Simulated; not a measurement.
# Density of states of liquid Si₀.₈Ge₀.₂ at 3000 K

Liquid Si₀.₈Ge₀.₂ at 3000 K. The cell, 137 atoms, is a snapshot of molecular dynamics with a classical force field. Calculated with the PBE functional (a plane-wave cutoff of 420 eV and the Γ point alone). The curves show what each element contributes.

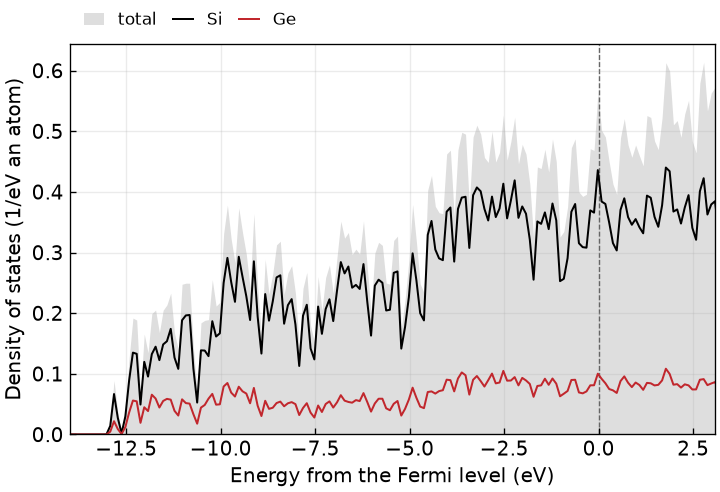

There is no gap: within half an eV of the Fermi level the cell has 0.45 states per eV and atom on average, mostly Si p (about 65 %), then Si s (15 %) and Ge p (15 %). Another cell of the same composition would give a somewhat different curve.

Cost of the run (SCF and DOS, PBE, Si110Ge27, 137 atoms, k-mesh 1×1×1, cutoff 420 eV): 44 s of wall time on 4 threads of Intel Xeon Platinum 8488C (Sapphire Rapids), shared host.
